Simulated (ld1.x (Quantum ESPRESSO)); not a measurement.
# Nickel: generating and testing a PAW potential

Task: generate the file, and judge it by its errors in other configurations, its logarithmic derivatives, its ghosts and its cutoff.

Method: ld1.x (Quantum ESPRESSO) 7.5, PBE, scalar-relativistic.

### Step 1. The atom and the settings

The settings as typed:

```json
{
  "element": "nickel (Ni, Z = 28)",
  "type": "PAW",
  "frozen core": "[Ne]",
  "valence charge": "18",
  "reference configuration": "3s2 3p6 3d8 4s1.75 4p0.25",
  "partial waves": "3s (bound): rcut 1.10, rcutus 1.35 bohr; 4s (bound): rcut 1.10, rcutus 1.35 bohr; 3p (bound): rcut 1.40, rcutus 1.65 bohr; 4p (bound): rcut 1.40, rcutus 1.65 bohr; 3d (bound): rcut 1.45, rcutus 1.70 bohr; 3d channel at -0.05 Ry: rcut 1.45, rcutus 1.70 bohr",
  "local potential": "all-electron potential smoothed inside 1.20 bohr (lloc = -1)",
  "core correction": "Bessel-smoothed model core inside 0.65 bohr",
  "augmentation charge": "BESSEL, radius 1.10 bohr"
}
```

An earlier all-electron run gives the scale for the radii.

All-electron outer shells of the reference configuration (PBE, scalar-relativistic, ld1.x):

```
shell  level (eV)  outermost node (bohr)  outermost maximum (bohr)
   2s     -982.35                   0.07                      0.21
   2p     -845.20                      –                      0.16
   3s     -111.60                   0.30                      0.64
   3p      -71.93                   0.27                      0.65
   3d       -9.40                      –                      0.63
   4s       -5.99                   0.92                      2.21
   4p       -1.49                   1.00                      3.14
```

### Step 2. Generating the potential

Input file Ni.in:

```
 &input
   title='Ni', zed=28., rel=1, dft='PBE', iswitch=3,
   config='[Ar] 3d8 4s1.75 4p0.25',
   nld=3, rlderiv=1.85, eminld=-10.0, emaxld=5.0, deld=0.04
 /
 &inputp
   pseudotype=3, lpaw=.true., tm=.true., lloc=-1, rcloc=1.20,
   nlcc=.true., new_core_ps=.true., rcore=0.65,
   which_augfun='BESSEL', rmatch_augfun=1.10,
   file_pseudopw='Ni.UPF', file_wfcaegen='ae.wfc', file_wfcncgen='nc.wfc', file_beta='beta', file_chi='chi', file_wfcusgen='us.wfc'
 /
6
3S  1  0   2.00   0.00  1.10  1.35  0.0
4S  2  0   1.75   0.00  1.10  1.35  0.0
3P  2  1   6.00   0.00  1.40  1.65  0.0
4P  3  1   0.25   0.00  1.40  1.65  0.0
3D  3  2   8.00   0.00  1.45  1.70  0.0
3D  3  2   0.00  -0.05  1.45  1.70  0.0
 &test
   configts(1)='3s2 3p6 3d8 4s1.75 4p0.25'
 /
```

Run with:

```sh
$ ld1.x < Ni.in > Ni.out
```

What the program wrote to Ni.out (without the banner and most projector matrices):

```text
     Program LD1 v.7.5
     --------------------------- All-electron run ----------------------------

     Ni
     scalar relativistic calculation

     atomic number is 28.00
     dft =PBE   lsd =0 sic =0 latt =0  beta=0.20 tr2=1.0E-14
     Exchange-correlation= PBE
                           (   1   4   3   4   0   0   0)
     mesh =1195 r(mesh) =  98.77016 a.u. xmin = -7.00 dx = 0.01250
     1 Ry =  13.60569312 eV, c = 137.03599908

     n l     nl                  e(Ry)          e(Ha)          e(eV)
     1 0     1S 1( 2.00)      -603.6258      -301.8129     -8212.7480
     2 0     2S 1( 2.00)       -72.2011       -36.1005      -982.3457
     2 1     2P 1( 6.00)       -62.1209       -31.0605      -845.1986
     3 0     3S 1( 2.00)        -8.2023        -4.1012      -111.5982
     3 1     3P 1( 6.00)        -5.2867        -2.6433       -71.9287
     3 2     3D 1( 8.00)        -0.6911        -0.3455        -9.4023
     4 0     4S 1( 1.75)        -0.4403        -0.2202        -5.9910
     4 1     4P 1( 0.25)        -0.1092        -0.0546        -1.4861

     final scf error:  2.9E-15 reached in  30 iterations

     Etot =   -3040.995504 Ry,   -1520.497752 Ha,  -41374.851617 eV

     Ekin =    3083.230214 Ry,    1541.615107 Ha,   41949.484119 eV
     Encl =   -7297.720625 Ry,   -3648.860312 Ha,  -99290.547314 eV
     Eh   =    1299.918616 Ry,     649.959308 Ha,   17686.293776 eV
     Exc  =    -126.423710 Ry,     -63.211855 Ha,   -1720.082197 eV

     normalization and overlap integrals

     s(1S/1S) =  1.000000  <r> =   0.0541  <r2> =    0.0039  r(max) =   0.0353
     s(2S/2S) =  1.000000  <r> =   0.2449  <r2> =    0.0708  r(max) =   0.2055
     s(2P/2P) =  1.000000  <r> =   0.2153  <r2> =    0.0569  r(max) =   0.1641
     s(3S/3S) =  1.000000  <r> =   0.7400  <r2> =    0.6327  r(max) =   0.6410
     s(3P/3P) =  1.000000  <r> =   0.7785  <r2> =    0.7160  r(max) =   0.6491
     s(3D/3D) =  1.000000  <r> =   1.0081  <r2> =    1.3769  r(max) =   0.6331
     s(4S/4S) =  1.000000  <r> =   2.7825  <r2> =    9.0616  r(max) =   2.2096
     s(4P/4P) =  1.000000  <r> =   4.3307  <r2> =   22.9485  r(max) =   3.1355

     ------------------------ End of All-electron run ------------------------

     --------------------- Generating PAW atomic setup --------------------

      Generating local potential from pseudized AE potential:
      Matching radius rcloc =   1.2000

      Local pseudo, rcloc= 1.213 Estimated cut-off energy=    16.91 Ry

      Computing core charge for nlcc:

       r > 0.66 : true rho core
      Core charge pseudized with two Bessel functions
      Integrated core pseudo-charge :   0.93
      Wfc-us  3S rcutus= 1.340  Estimated cut-off energy=    30.76 Ry
      Wfc-us  4S rcutus= 1.340  Estimated cut-off energy=    63.40 Ry
      Wfc-us  3P rcutus= 1.637  Estimated cut-off energy=    32.62 Ry
      Wfc-us  4P rcutus= 1.637  Estimated cut-off energy=    61.85 Ry
      Wfc-us  3D rcutus= 1.721  Estimated cut-off energy=    39.68 Ry
      Wfc-us  3D rcutus= 1.721  Estimated cut-off energy=    58.62 Ry

     Required augmentation: BESSEL   radius:    1.100000
     Suggested rho cutoff for augmentation:  80.43 Ry

     Estimated PAW energy = -428.563483 Ryd

     The PAW screened D coefficients
     2.25421     3.21839     0.00000     0.00000     0.00000     0.00000
     3.21839     1.37743     0.00000     0.00000     0.00000     0.00000
     0.00000     0.00000    -4.25664     0.37086     0.00000     0.00000
     0.00000     0.00000     0.37086    -0.25892     0.00000     0.00000
     0.00000     0.00000     0.00000     0.00000    -1.26017    -0.63878
     0.00000     0.00000     0.00000     0.00000    -0.63878    -0.36608

     The PAW descreened D coefficients (US)
     3.47596     0.39652     0.00000     0.00000     0.00000     0.00000
     0.39652    -0.55618     0.00000     0.00000     0.00000     0.00000
     0.00000     0.00000     7.96287    -1.96930     0.00000     0.00000
     0.00000     0.00000    -1.96930    -2.91512     0.00000     0.00000
     0.00000     0.00000     0.00000     0.00000     9.97056     5.40474
     0.00000     0.00000     0.00000     0.00000     5.40474     2.90453

     ------------------- End of pseudopotential generation -------------------

     [... the all-electron block is printed once more ...]


     Computing logarithmic derivative in   1.84331
     Computing logarithmic derivative in   1.84331
     Computing the partial wave expansion
     R is outside the sphere for l=    0 j= 0.00
     R is outside the sphere for l=    0 j= 0.00
     R is outside the sphere for l=    1 j= 0.00
     R is outside the sphere for l=    1 j= 0.00
     R is outside the sphere for l=    2 j= 0.00
     R is outside the sphere for l=    2 j= 0.00

     ---------------------- Testing the pseudopotential ----------------------

     Ni
     scalar relativistic calculation

     atomic number is 28.00   valence charge is 18.00
     dft = SLA  PW   PBX  PBC   lsd =0 sic =0 latt =0  beta=0.20 tr2=1.0E-14
     mesh =1195 r(mesh) =  98.77016 xmin = -7.00 dx = 0.01250

     n l     nl             e AE (Ry)        e PS (Ry)    De AE-PS (Ry)
     1 0     3S   1( 2.00)       -8.20232       -8.20227       -0.00005
     2 1     3P   1( 6.00)       -5.28666       -5.28662       -0.00004
     3 2     3D   1( 8.00)       -0.69106       -0.69102       -0.00003
     2 0     4S   1( 1.75)       -0.44033       -0.44032       -0.00001
     3 1     4P   1( 0.25)       -0.10922       -0.10922       -0.00000

     eps = 4.0E-15  iter =  8

     Etot =   -3040.995504 Ry,   -1520.497752 Ha,  -41374.851617 eV
     Etotps =  -428.563466 Ry,    -214.281733 Ha,   -5830.902999 eV

     Ekin =     380.179306 Ry,     190.089653 Ha,    5172.602963 eV
     Encl =    -978.036059 Ry,    -489.018030 Ha,  -13306.858486 eV
     Ehrt =     295.717148 Ry,     147.858574 Ha,    4023.436764 eV
     Ecxc =    -126.423860 Ry,     -63.211930 Ha,   -1720.084240 eV
     (Ecc =      -1.938979 Ry,      -0.969490 Ha,     -26.381156 eV)

     ---------------------- End of pseudopotential test ----------------------
```

Run time: 1.2 s. Hardware: 1 thread, shared host. This counts the later configuration tests of the new file too.

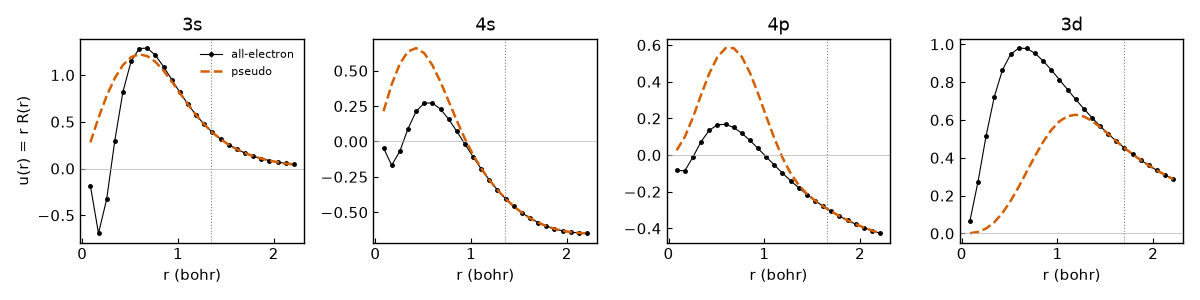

All-electron and pseudo partial waves (3s, 4s, 4p, 3d), with the matching radii dotted. The curves join 26 sampled radii, too few to resolve the innermost nodes.

### Step 3. Transferability test

Input file Ni.test.in:

```
 &input
   title='Ni', zed=28., rel=1, dft='PBE', iswitch=2,
   config='[Ar] 3d8 4s1.75 4p0.25'
 /
 &test
   file_pseudo='Ni.UPF', nconf=8,
   configts(1)='3s2 3p6 3d8 4s1.75 4p0.25',
   configts(2)='3s2 3p6 3d8 4s2 4p0',
   configts(3)='3s2 3p6 3d8 4s1 4p0',
   configts(4)='3s2 3p6 3d8 4s0 4p0',
   configts(5)='3s2 3p6 3d7 4s2 4p0',
   configts(6)='3s2 3p6 3d6 4s0 4p0',
   configts(7)='3s2 3p6 3d9 4s0 4p0',
   configts(8)='3s1 3p6 3d8 4s2 4p0'
 /
```

Run with:

```sh
$ ld1.x < Ni.test.in > Ni.test.out
```

Ni.test.out, the pseudopotential blocks:

```text
     ---------------------- Testing the pseudopotential ----------------------

     Ni
     scalar relativistic calculation

     atomic number is 28.00   valence charge is 18.00
     dft =SLA  PW   PBX  PBC   lsd =0 sic =0 latt =0  beta=0.20 tr2=1.0E-14
     mesh =1195 r(mesh) =  98.77016 xmin = -7.00 dx = 0.01250

     n l     nl             e AE (Ry)        e PS (Ry)    De AE-PS (Ry)
     1 0     3S   1( 2.00)       -8.20232       -8.20227       -0.00005
     2 1     3P   1( 6.00)       -5.28666       -5.28662       -0.00004
     3 2     3D   1( 8.00)       -0.69106       -0.69102       -0.00003
     2 0     4S   1( 1.75)       -0.44033       -0.44032       -0.00001
     3 1     4P   1( 0.25)       -0.10922       -0.10922       -0.00000

     eps = 4.0E-15  iter =  8

     Etot =   -3040.995504 Ry,   -1520.497752 Ha,  -41374.851617 eV
     Etotps =  -428.563466 Ry,    -214.281733 Ha,   -5830.902999 eV

     Ekin =     380.179306 Ry,     190.089653 Ha,    5172.602963 eV
     Encl =    -978.036059 Ry,    -489.018030 Ha,  -13306.858486 eV
     Ehrt =     295.717148 Ry,     147.858574 Ha,    4023.436764 eV
     Ecxc =    -126.423860 Ry,     -63.211930 Ha,   -1720.084240 eV
     (Ecc =      -1.938979 Ry,      -0.969490 Ha,     -26.381156 eV)

     ---------------------- End of pseudopotential test ----------------------

     ---------------------- Testing the pseudopotential ----------------------

     Ni
     [...]
     n l     nl             e AE (Ry)        e PS (Ry)    De AE-PS (Ry)
     1 0     3S   1( 2.00)       -8.16269       -8.16222       -0.00046
     2 1     3P   1( 6.00)       -5.24690       -5.24647       -0.00043
     3 2     3D   1( 8.00)       -0.65222       -0.65197       -0.00025
     2 0     4S   1( 2.00)       -0.41473       -0.41480        0.00008
     3 1     4P   1( 0.00)       -0.09004       -0.08995       -0.00009

     eps = 4.7E-15  iter = 11

     Etot =   -3041.077413 Ry,   -1520.538706 Ha,  -41375.966038 eV
     Etotps =  -428.645406 Ry,    -214.322703 Ha,   -5832.017856 eV
     dEtot_ae =      -0.081908 Ry
     dEtot_ps =      -0.081941 Ry,   Delta E=       0.000032 Ry

     [...]
     ---------------------- End of pseudopotential test ----------------------

     ---------------------- Testing the pseudopotential ----------------------

     Ni
     [...]
     n l     nl             e AE (Ry)        e PS (Ry)    De AE-PS (Ry)
     1 0     3S   1( 2.00)       -8.83216       -8.83254        0.00037
     2 1     3P   1( 6.00)       -5.91742       -5.91777        0.00035
     3 2     3D   1( 8.00)       -1.31740       -1.31751        0.00011
     2 0     4S   1( 1.00)       -0.96899       -0.96879       -0.00019
     3 1     4P   1( 0.00)       -0.55731       -0.55835        0.00104

     eps = 8.3E-15  iter = 13

     Etot =   -3040.392221 Ry,   -1520.196111 Ha,  -41366.643535 eV
     Etotps =  -427.960170 Ry,    -213.980085 Ha,   -5822.694747 eV
     dEtot_ae =       0.603283 Ry
     dEtot_ps =       0.603295 Ry,   Delta E=      -0.000012 Ry

     [...]
     ---------------------- End of pseudopotential test ----------------------

     ---------------------- Testing the pseudopotential ----------------------

     Ni
     [...]
     n l     nl             e AE (Ry)        e PS (Ry)    De AE-PS (Ry)
     1 0     3S   1( 2.00)       -9.60968       -9.61106        0.00138
     2 1     3P   1( 6.00)       -6.69549       -6.69681        0.00132
     3 2     3D   1( 8.00)       -2.08483       -2.08526        0.00043
     2 0     4S   1( 0.00)       -1.59120       -1.59028       -0.00092
     3 1     4P   1( 0.00)       -1.10409       -1.11405        0.00996  !

     eps = 5.5E-15  iter = 12

     Etot =   -3039.116953 Ry,   -1519.558476 Ha,  -41349.292622 eV
     Etotps =  -426.685298 Ry,    -213.342649 Ha,   -5805.349221 eV
     dEtot_ae =       1.878551 Ry
     dEtot_ps =       1.878168 Ry,   Delta E=       0.000383 Ry

     [...]
     ---------------------- End of pseudopotential test ----------------------
```

4 tests gave no usable energy difference (3s2 3p6 3d7 4s2 4p0; 3s2 3p6 3d6 4s0 4p0; 3s2 3p6 3d9 4s0 4p0; 3s1 3p6 3d8 4s2 4p0); the test run stopped with "negative rho".

Excitation and ionisation energies from 3s2 3p6 3d8 4s1.75 4p0.25, with the error of the potential.

```csv
valence configuration,charge,ΔE all-electron (eV),error AE − PS (meV)
3s2 3p6 3d8 4s2 4p0,0,-1.114,+0.4
3s2 3p6 3d8 4s1 4p0,+1,8.208,-0.2
3s2 3p6 3d8 4s0 4p0,+2,25.559,+5.2
```

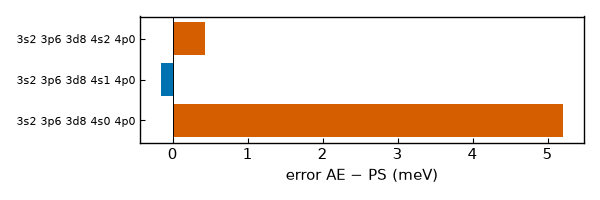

Error of the potential in each test configuration.

### Step 4. Logarithmic derivatives

Taken from the files of the generation run. The phase is arctan(r·u′/u) with u = r·R, unwrapped, with energies in Ry. A pole is an energy at which the radial function vanishes at the test radius. The pseudo phase is shifted by a multiple of π to meet the all-electron one at the reference energy. Levels narrower than the energy grid can be missing from the poles. Left out: p, where the overlap operator is not positive , so their phases aren't trusted. The last column is the largest difference on the grid between −1 and +1 Ry.

```tsv
channel	radius (bohr)	reference (Ry)	poles AE	poles PS	window around the reference with phases within 0.05 rad (Ry)	largest difference near zero (rad)
s	1.84	-0.44	-8.13	-8.13	the whole range	0.001
d	1.84	-0.69	-0.25	-0.25	the whole range	0.000
```

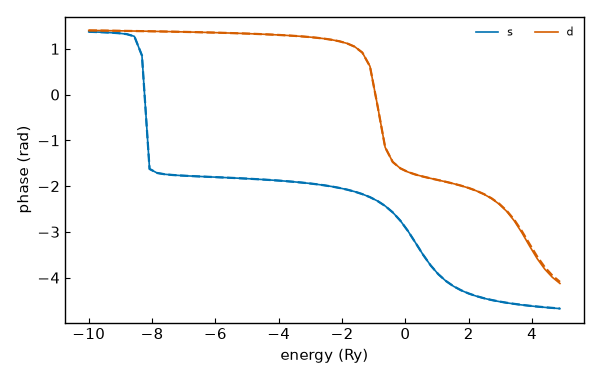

All-electron (solid) and pseudo (dashed) phases against energy.

### Step 5. Plane-wave convergence, by spherical Bessel functions

A separate test, outside the generator: the pseudo-atom's Hamiltonian at the reference potential is diagonalised in spherical Bessel functions j_l(qr) that vanish at 20 bohr, with q² up to the cutoff.

No cutoffs are read. The overlap operator is not positive in p (lowest eigenvalue -1.309), so the test is not defined there. The ghost test is not conclusive.

### Step 6. Summary of results

| quantity | value |
| --- | --- |
| cutoffs | not determined |
| bound ghosts | not determined |
| largest test error (AE − PS) | +5.2 meV, for 3s2 3p6 3d8 4s0 4p0 (4 tests unsolved) |
| largest phase difference near zero energy, channels read | 0.001 rad |
| lowest eigenvalue of the overlap (Bessel basis) | -1.309 (p) |

The overlap operator is not positive definite in p, so a plane-wave run would break down once the basis is large enough. The worst unpolarised test, 3s2 3p6 3d8 4s0 4p0, is off by 5.2 meV on 25.6 eV; by total energies transferability rates as good where solved. The test run broke off, so later configurations gave nothing; the verdict rests on few tests. No cutoffs are read. Ghosts could not be judged. Near zero energy the phases of the channels with partial waves that could be evaluated agree within 0.001 rad. All of this concerns the isolated atom, not yet a solid.
